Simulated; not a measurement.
## Molecular dynamics of CH4AlCl (part 1 of 3)

CH4AlCl, computed with RKS B3LYP/def2-SVP.

It belongs to a series of runs on one base structure; here: dynamics from the highest image of the converged band. Figures and captions count atoms from 1; the log counts them from 0 in places.

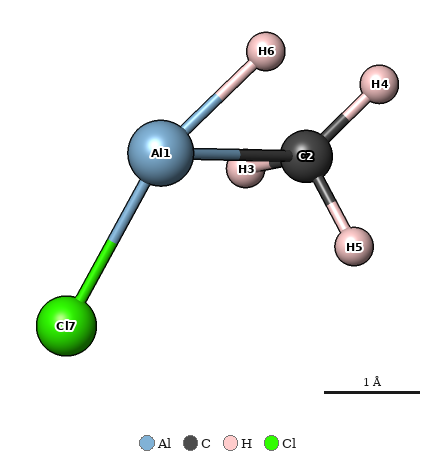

Fig. 1: The starting structure (ball-and-stick view, seen at a tilt; atoms are numbered from 1 in the order of the input). Sticks mark near contacts.

Input file
```yaml
crystal:
  periodic: [false, false, false]
  atoms:
    - { symbol: Al, position_ang: [0.485028, -0.042813, -0.520908] }
    - { symbol: C, position_ang: [1.14284, -0.046472, 1.601531] }
    - { symbol: H, position_ang: [0.409905, -0.744755, 2.046724] }
    - { symbol: H, position_ang: [2.14473, -0.27767, 1.994368] }
    - { symbol: H, position_ang: [0.89653, 1.002428, 1.85571] }
    - { symbol: H, position_ang: [1.909078, -0.367298, 0.058073] }
    - { symbol: Cl, position_ang: [-1.548509, 0.47658, -0.254497] }
basis:
  gaussian: { orbitals: def2-SVP }
hamiltonian:
  xc: b3lyp
md:
  timestep: 0.5
  n_steps: 200
  ensemble: nve
  temperature: 300.0
  initial_velocities: maxwell_boltzmann
  seed: 3259
```

Hardware: 1 thread of Intel Xeon (Granite Rapids), 32 GiB of memory available, shared host.

Run as:
```bash
dft run input.yaml --threads 1 --pin off --max-ram 2048MiB --backend cpu --events-out ev --progress --plain --runs-dir out
```

Output
```
Engine: dft, x86_64-unknown-linux-gnu
Functional definition: B3LYP
  parameter a0 = 0.2
  parameter ax = 0.72
  parameter ac = 0.81
  exchange = (1 - a0 - ax)*slater_x + ax*b88_x + a0*exact_x
  correlation = (1 - ac)*vwn_rpa_c + ac*lyp_c
726 factors; integrals over basis functions are off by at most 3.5e-4 eV
mean field evaluation 1: about -20205.1875 eV, gradient 5.6e1 eV
mean field evaluation 2: about -20181.2073 eV, gradient 9.0e1 eV
mean field evaluation 4: about -20214.2697 eV, gradient 8.7e0 eV
mean field evaluation 8: about -20214.5426 eV, gradient 1.4e-1 eV
mean field evaluation 16: about -20214.5427 eV, gradient 4.7e-5 eV
mean field -20214.54269226 eV, -742.8707420315 hartree, gradient 4.7e-5 eV, S^2 0.000000; 0 other end points of the search recorded, 0 dependent functions left out
the calculation of the forces begins
reference -20214.54291205 eV, -742.8707501085 hartree; 20, 20 occupied and 50, 50 virtual orbitals, 726 factors
md step     0: t =     0.00 fs  T =   300.0 K  F+E_penalty+E_count = -20214.54269226 eV  E_kin = 0.193890 eV  conserved = -20214.34880226 eV  (26 SCF iters)
these checks for a lower state are left out or cut short: starts, cluster_reference, orbital_swaps, neighbouring_geometries, increment
726 factors; integrals over basis functions are off by at most 3.5e-4 eV
mean field -20214.54126887 eV, -742.8706897228 hartree, gradient 1.7e-5 eV, S^2 0.000000; 0 other end points of the search recorded, 0 dependent functions left out
the calculation of the forces begins
reference -20214.54148883 eV, -742.8706978063 hartree; 20, 20 occupied and 50, 50 virtual orbitals, 726 factors
md step     1: t =     0.50 fs  T =   297.8 K  F+E_penalty+E_count = -20214.54126887 eV  E_kin = 0.192490 eV  conserved = -20214.34877916 eV  (25 SCF iters)
[... from here on the SCF iterations and repeated set-up lines of each step are left out, up to the last step ...]
md step     2: t =     1.00 fs  T =   291.8 K  F+E_penalty+E_count = -20214.53728496 eV  E_kin = 0.188562 eV  conserved = -20214.34872257 eV  (25 SCF iters)
md step     3: t =     1.50 fs  T =   283.1 K  F+E_penalty+E_count = -20214.53161356 eV  E_kin = 0.182968 eV  conserved = -20214.34864591 eV  (25 SCF iters)
md step     4: t =     2.00 fs  T =   273.7 K  F+E_penalty+E_count = -20214.52543996 eV  E_kin = 0.176871 eV  conserved = -20214.34856924 eV  (25 SCF iters)
md step     5: t =     2.50 fs  T =   265.3 K  F+E_penalty+E_count = -20214.51995306 eV  E_kin = 0.171442 eV  conserved = -20214.34851145 eV  (25 SCF iters)
md step     6: t =     3.00 fs  T =   259.3 K  F+E_penalty+E_count = -20214.51605534 eV  E_kin = 0.167573 eV  conserved = -20214.34848277 eV  (25 SCF iters)
md step     7: t =     3.50 fs  T =   256.4 K  F+E_penalty+E_count = -20214.51420452 eV  E_kin = 0.165723 eV  conserved = -20214.34848133 eV  (26 SCF iters)
md step     8: t =     4.00 fs  T =   256.8 K  F+E_penalty+E_count = -20214.51444331 eV  E_kin = 0.165949 eV  conserved = -20214.34849443 eV  (26 SCF iters)
md step     9: t =     4.50 fs  T =   260.1 K  F+E_penalty+E_count = -20214.51659180 eV  E_kin = 0.168087 eV  conserved = -20214.34850528 eV  (26 SCF iters)
md step    10: t =     5.00 fs  T =   266.1 K  F+E_penalty+E_count = -20214.52050707 eV  E_kin = 0.172007 eV  conserved = -20214.34849967 eV  (26 SCF iters)
md step    11: t =     5.50 fs  T =   275.2 K  F+E_penalty+E_count = -20214.52630617 eV  E_kin = 0.177836 eV  conserved = -20214.34847039 eV  (26 SCF iters)
md step    12: t =     6.00 fs  T =   287.9 K  F+E_penalty+E_count = -20214.53448383 eV  E_kin = 0.186066 eV  conserved = -20214.34841762 eV  (26 SCF iters)
md step    13: t =     6.50 fs  T =   305.7 K  F+E_penalty+E_count = -20214.54591408 eV  E_kin = 0.197567 eV  conserved = -20214.34834702 eV  (25 SCF iters)
md step    14: t =     7.00 fs  T =   330.3 K  F+E_penalty+E_count = -20214.56176602 eV  E_kin = 0.213500 eV  conserved = -20214.34826621 eV  (26 SCF iters)
md step    15: t =     7.50 fs  T =   363.9 K  F+E_penalty+E_count = -20214.58338502 eV  E_kin = 0.235202 eV  conserved = -20214.34818261 eV  (26 SCF iters)
md step    16: t =     8.00 fs  T =   408.6 K  F+E_penalty+E_count = -20214.61218226 eV  E_kin = 0.264082 eV  conserved = -20214.34810055 eV  (27 SCF iters)
md step    17: t =     8.50 fs  T =   466.6 K  F+E_penalty+E_count = -20214.64956808 eV  E_kin = 0.301547 eV  conserved = -20214.34802093 eV  (27 SCF iters)
md step    18: t =     9.00 fs  T =   540.0 K  F+E_penalty+E_count = -20214.69694131 eV  E_kin = 0.348999 eV  conserved = -20214.34794213 eV  (27 SCF iters)
md step    19: t =     9.50 fs  T =   631.1 K  F+E_penalty+E_count = -20214.75572856 eV  E_kin = 0.407868 eV  conserved = -20214.34786076 eV  (27 SCF iters)
md step    20: t =    10.00 fs  T =   742.2 K  F+E_penalty+E_count = -20214.82745110 eV  E_kin = 0.479676 eV  conserved = -20214.34777545 eV  (28 SCF iters)
md step    21: t =    10.50 fs  T =   875.9 K  F+E_penalty+E_count = -20214.91376310 eV  E_kin = 0.566070 eV  conserved = -20214.34769272 eV  (31 SCF iters)
md step    22: t =    11.00 fs  T =  1034.7 K  F+E_penalty+E_count = -20215.01637974 eV  E_kin = 0.668746 eV  conserved = -20214.34763390 eV  (31 SCF iters)
md step    23: t =    11.50 fs  T =  1221.0 K  F+E_penalty+E_count = -20215.13679898 eV  E_kin = 0.789161 eV  conserved = -20214.34763798 eV  (31 SCF iters)
md step    24: t =    12.00 fs  T =  1435.9 K  F+E_penalty+E_count = -20215.27576615 eV  E_kin = 0.928012 eV  conserved = -20214.34775444 eV  (30 SCF iters)
md step    25: t =    12.50 fs  T =  1678.1 K  F+E_penalty+E_count = -20215.43257776 eV  E_kin = 1.084558 eV  conserved = -20214.34802008 eV  (30 SCF iters)
md step    26: t =    13.00 fs  T =  1943.5 K  F+E_penalty+E_count = -20215.60452774 eV  E_kin = 1.256098 eV  conserved = -20214.34843006 eV  (30 SCF iters)
md step    27: t =    13.50 fs  T =  2224.9 K  F+E_penalty+E_count = -20215.78686339 eV  E_kin = 1.437928 eV  conserved = -20214.34893520 eV  (28 SCF iters)
md step    28: t =    14.00 fs  T =  2512.6 K  F+E_penalty+E_count = -20215.97334104 eV  E_kin = 1.623873 eV  conserved = -20214.34946806 eV  (29 SCF iters)
md step    29: t =    14.50 fs  T =  2796.1 K  F+E_penalty+E_count = -20216.15711634 eV  E_kin = 1.807150 eV  conserved = -20214.34996662 eV  (26 SCF iters)
md step    30: t =    15.00 fs  T =  3065.5 K  F+E_penalty+E_count = -20216.33164842 eV  E_kin = 1.981262 eV  conserved = -20214.35038595 eV  (25 SCF iters)
md step    31: t =    15.50 fs  T =  3312.3 K  F+E_penalty+E_count = -20216.49141359 eV  E_kin = 2.140713 eV  conserved = -20214.35070055 eV  (25 SCF iters)
md step    32: t =    16.00 fs  T =  3530.0 K  F+E_penalty+E_count = -20216.63234747 eV  E_kin = 2.281446 eV  conserved = -20214.35090163 eV  (25 SCF iters)
md step    33: t =    16.50 fs  T =  3715.0 K  F+E_penalty+E_count = -20216.75201209 eV  E_kin = 2.401015 eV  conserved = -20214.35099659 eV  (25 SCF iters)
md step    34: t =    17.00 fs  T =  3865.9 K  F+E_penalty+E_count = -20216.84951264 eV  E_kin = 2.498509 eV  conserved = -20214.35100336 eV  (25 SCF iters)
md step    35: t =    17.50 fs  T =  3983.1 K  F+E_penalty+E_count = -20216.92523601 eV  E_kin = 2.574291 eV  conserved = -20214.35094528 eV  (25 SCF iters)
md step    36: t =    18.00 fs  T =  4068.8 K  F+E_penalty+E_count = -20216.98049058 eV  E_kin = 2.629644 eV  conserved = -20214.35084664 eV  (25 SCF iters)
md step    37: t =    18.50 fs  T =  4125.6 K  F+E_penalty+E_count = -20217.01712419 eV  E_kin = 2.666394 eV  conserved = -20214.35072977 eV  (27 SCF iters)
md step    38: t =    19.00 fs  T =  4156.8 K  F+E_penalty+E_count = -20217.03717829 eV  E_kin = 2.686567 eV  conserved = -20214.35061149 eV  (27 SCF iters)
md step    39: t =    19.50 fs  T =  4165.4 K  F+E_penalty+E_count = -20217.04262451 eV  E_kin = 2.692122 eV  conserved = -20214.35050283 eV  (27 SCF iters)
md step    40: t =    20.00 fs  T =  4154.1 K  F+E_penalty+E_count = -20217.03520242 eV  E_kin = 2.684795 eV  conserved = -20214.35040762 eV  (27 SCF iters)
md step    41: t =    20.50 fs  T =  4125.1 K  F+E_penalty+E_count = -20217.01636970 eV  E_kin = 2.666046 eV  conserved = -20214.35032387 eV  (24 SCF iters)
md step    42: t =    21.00 fs  T =  4080.3 K  F+E_penalty+E_count = -20216.98735109 eV  E_kin = 2.637107 eV  conserved = -20214.35024455 eV  (27 SCF iters)
md step    43: t =    21.50 fs  T =  4021.5 K  F+E_penalty+E_count = -20216.94925597 eV  E_kin = 2.599094 eV  conserved = -20214.35016196 eV  (27 SCF iters)
md step    44: t =    22.00 fs  T =  3950.4 K  F+E_penalty+E_count = -20216.90321163 eV  E_kin = 2.553141 eV  conserved = -20214.35007097 eV  (27 SCF iters)
md step    45: t =    22.50 fs  T =  3868.9 K  F+E_penalty+E_count = -20216.85045802 eV  E_kin = 2.500486 eV  conserved = -20214.34997194 eV  (27 SCF iters)
md step    46: t =    23.00 fs  T =  3779.2 K  F+E_penalty+E_count = -20216.79235621 eV  E_kin = 2.442485 eV  conserved = -20214.34987093 eV  (27 SCF iters)
md step    47: t =    23.50 fs  T =  3683.3 K  F+E_penalty+E_count = -20216.73029921 eV  E_kin = 2.380520 eV  conserved = -20214.34977877 eV  (27 SCF iters)
md step    48: t =    24.00 fs  T =  3583.2 K  F+E_penalty+E_count = -20216.66555347 eV  E_kin = 2.315847 eV  conserved = -20214.34970626 eV  (27 SCF iters)
md step    49: t =    24.50 fs  T =  3480.5 K  F+E_penalty+E_count = -20216.59910177 eV  E_kin = 2.249443 eV  conserved = -20214.34965887 eV  (26 SCF iters)
md step    50: t =    25.00 fs  T =  3376.0 K  F+E_penalty+E_count = -20216.53156247 eV  E_kin = 2.181928 eV  conserved = -20214.34963403 eV  (27 SCF iters)
md step    51: t =    25.50 fs  T =  3270.3 K  F+E_penalty+E_count = -20216.46322869 eV  E_kin = 2.113607 eV  conserved = -20214.34962179 eV  (27 SCF iters)
md step    52: t =    26.00 fs  T =  3163.6 K  F+E_penalty+E_count = -20216.39421666 eV  E_kin = 2.044607 eV  conserved = -20214.34960953 eV  (27 SCF iters)
md step    53: t =    26.50 fs  T =  3056.0 K  F+E_penalty+E_count = -20216.32466457 eV  E_kin = 1.975079 eV  conserved = -20214.34958519 eV  (27 SCF iters)
md step    54: t =    27.00 fs  T =  2948.1 K  F+E_penalty+E_count = -20216.25491731 eV  E_kin = 1.905375 eV  conserved = -20214.34954209 eV  (27 SCF iters)
md step    55: t =    27.50 fs  T =  2841.0 K  F+E_penalty+E_count = -20216.18563546 eV  E_kin = 1.836156 eV  conserved = -20214.34947922 eV  (27 SCF iters)
md step    56: t =    28.00 fs  T =  2736.2 K  F+E_penalty+E_count = -20216.11780998 eV  E_kin = 1.768408 eV  conserved = -20214.34940207 eV  (27 SCF iters)
md step    57: t =    28.50 fs  T =  2635.6 K  F+E_penalty+E_count = -20216.05267982 eV  E_kin = 1.703360 eV  conserved = -20214.34931973 eV  (27 SCF iters)
md step    58: t =    29.00 fs  T =  2541.1 K  F+E_penalty+E_count = -20215.99157726 eV  E_kin = 1.642331 eV  conserved = -20214.34924600 eV  (27 SCF iters)
md step    59: t =    29.50 fs  T =  2454.8 K  F+E_penalty+E_count = -20215.93572068 eV  E_kin = 1.586526 eV  conserved = -20214.34919432 eV  (25 SCF iters)
md step    60: t =    30.00 fs  T =  2377.9 K  F+E_penalty+E_count = -20215.88599719 eV  E_kin = 1.536821 eV  conserved = -20214.34917610 eV  (27 SCF iters)
md step    61: t =    30.50 fs  T =  2310.9 K  F+E_penalty+E_count = -20215.84276525 eV  E_kin = 1.493560 eV  conserved = -20214.34920485 eV  (27 SCF iters)
md step    62: t =    31.00 fs  T =  2253.4 K  F+E_penalty+E_count = -20215.80566814 eV  E_kin = 1.456376 eV  conserved = -20214.34929167 eV  (27 SCF iters)
md step    63: t =    31.50 fs  T =  2203.3 K  F+E_penalty+E_count = -20215.77346943 eV  E_kin = 1.424021 eV  conserved = -20214.34944829 eV  (27 SCF iters)
md step    64: t =    32.00 fs  T =  2157.2 K  F+E_penalty+E_count = -20215.74390310 eV  E_kin = 1.394217 eV  conserved = -20214.34968568 eV  (28 SCF iters)
md step    65: t =    32.50 fs  T =  2109.8 K  F+E_penalty+E_count = -20215.71356508 eV  E_kin = 1.363557 eV  conserved = -20214.35000808 eV  (28 SCF iters)
md step    66: t =    33.00 fs  T =  2054.0 K  F+E_penalty+E_count = -20215.67792035 eV  E_kin = 1.327514 eV  conserved = -20214.35040624 eV  (28 SCF iters)
md step    67: t =    33.50 fs  T =  1981.6 K  F+E_penalty+E_count = -20215.63152756 eV  E_kin = 1.280682 eV  conserved = -20214.35084527 eV  (28 SCF iters)
md step    68: t =    34.00 fs  T =  1883.6 K  F+E_penalty+E_count = -20215.56863186 eV  E_kin = 1.217375 eV  conserved = -20214.35125644 eV  (28 SCF iters)
md step    69: t =    34.50 fs  T =  1752.7 K  F+E_penalty+E_count = -20215.48427421 eV  E_kin = 1.132746 eV  conserved = -20214.35152821 eV  (28 SCF iters)
md step    70: t =    35.00 fs  T =  1585.2 K  F+E_penalty+E_count = -20215.37602343 eV  E_kin = 1.024515 eV  conserved = -20214.35150837 eV  (28 SCF iters)
md step    71: t =    35.50 fs  T =  1385.1 K  F+E_penalty+E_count = -20215.24625351 eV  E_kin = 0.895218 eV  conserved = -20214.35103576 eV  (28 SCF iters)
md step    72: t =    36.00 fs  T =  1167.3 K  F+E_penalty+E_count = -20215.10443703 eV  E_kin = 0.754417 eV  conserved = -20214.35001988 eV  (27 SCF iters)
md step    73: t =    36.50 fs  T =   958.8 K  F+E_penalty+E_count = -20214.96822978 eV  E_kin = 0.619674 eV  conserved = -20214.34855535 eV  (27 SCF iters)
md step    74: t =    37.00 fs  T =   796.4 K  F+E_penalty+E_count = -20214.86168536 eV  E_kin = 0.514685 eV  conserved = -20214.34700029 eV  (27 SCF iters)
md step    75: t =    37.50 fs  T =   717.5 K  F+E_penalty+E_count = -20214.80960035 eV  E_kin = 0.463700 eV  conserved = -20214.34590027 eV  (28 SCF iters)
md step    76: t =    38.00 fs  T =   748.2 K  F+E_penalty+E_count = -20214.82926420 eV  E_kin = 0.483540 eV  conserved = -20214.34572437 eV  (27 SCF iters)
md step    77: t =    38.50 fs  T =   892.7 K  F+E_penalty+E_count = -20214.92353019 eV  E_kin = 0.576962 eV  conserved = -20214.34656863 eV  (27 SCF iters)
md step    78: t =    39.00 fs  T =  1131.6 K  F+E_penalty+E_count = -20215.07942391 eV  E_kin = 0.731334 eV  conserved = -20214.34808988 eV  (24 SCF iters)
md step    79: t =    39.50 fs  T =  1428.9 K  F+E_penalty+E_count = -20215.27322274 eV  E_kin = 0.923492 eV  conserved = -20214.34973053 eV  (27 SCF iters)
md step    80: t =    40.00 fs  T =  1744.9 K  F+E_penalty+E_count = -20215.47878944 eV  E_kin = 1.127758 eV  conserved = -20214.35103156 eV  (28 SCF iters)
md step    81: t =    40.50 fs  T =  2046.8 K  F+E_penalty+E_count = -20215.67463832 eV  E_kin = 1.322843 eV  conserved = -20214.35179510 eV  (28 SCF iters)
md step    82: t =    41.00 fs  T =  2313.4 K  F+E_penalty+E_count = -20215.84722377 eV  E_kin = 1.495166 eV  conserved = -20214.35205765 eV  (29 SCF iters)
md step    83: t =    41.50 fs  T =  2535.5 K  F+E_penalty+E_count = -20215.99067925 eV  E_kin = 1.638705 eV  conserved = -20214.35197385 eV  (29 SCF iters)
md step    84: t =    42.00 fs  T =  2712.3 K  F+E_penalty+E_count = -20216.10464936 eV  E_kin = 1.752937 eV  conserved = -20214.35171201 eV  (29 SCF iters)
md step    85: t =    42.50 fs  T =  2847.6 K  F+E_penalty+E_count = -20216.19179800 eV  E_kin = 1.840400 eV  conserved = -20214.35139792 eV  (28 SCF iters)
md step    86: t =    43.00 fs  T =  2947.2 K  F+E_penalty+E_count = -20216.25588185 eV  E_kin = 1.904781 eV  conserved = -20214.35110063 eV  (28 SCF iters)
md step    87: t =    43.50 fs  T =  3016.9 K  F+E_penalty+E_count = -20216.30064337 eV  E_kin = 1.949801 eV  conserved = -20214.35084282 eV  (27 SCF iters)
md step    88: t =    44.00 fs  T =  3061.7 K  F+E_penalty+E_count = -20216.32940898 eV  E_kin = 1.978792 eV  conserved = -20214.35061680 eV  (27 SCF iters)
md step    89: t =    44.50 fs  T =  3086.4 K  F+E_penalty+E_count = -20216.34513623 eV  E_kin = 1.994730 eV  conserved = -20214.35040589 eV  (27 SCF iters)
md step    90: t =    45.00 fs  T =  3095.2 K  F+E_penalty+E_count = -20216.35061552 eV  E_kin = 2.000417 eV  conserved = -20214.35019817 eV  (26 SCF iters)
```

Cost: the B3LYP/def2-SVP dynamics run behind this (7 atoms in its input) needed 4.3 min (wall time) on one thread of Intel Xeon 6975P-C (Granite Rapids). The machine was shared, and the program was a development build.
